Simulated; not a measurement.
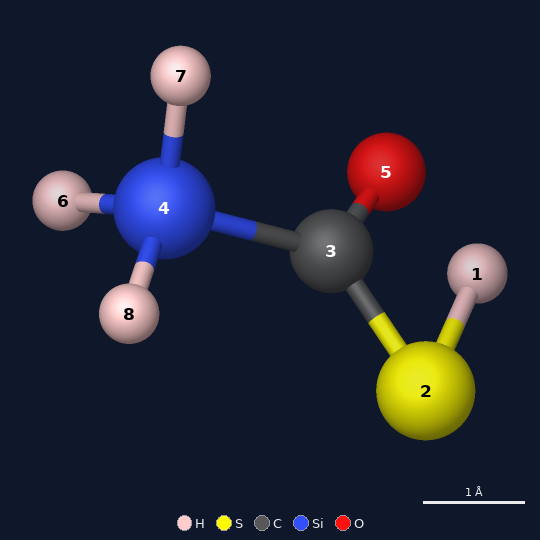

The view is orthographic, and the bar gives the scale. The geometry was computed by a saddle-point search with PBE0-D4/def2-TZVP.

Write Cartesian coordinates in Å in the frame of the picture: x to the right, y up, z towards the viewer, origin at the mean of the atomic positions.

```xyz
8
CH4OSSi
H    2.07  -0.38  -1.13
S    1.55  -1.54  -0.10
C    0.61  -0.15  -0.30
Si  -1.05   0.27   0.53
O    1.16   0.63  -1.13
H   -2.06   0.35  -0.55
H   -0.89   1.59   1.18
H   -1.40  -0.78   1.51
```

Timing: the run behind this (8 atoms in its input) took 5.6 s (wall time) on 4 threads of Arm Neoverse V1. The host was shared, and the program was a development build.
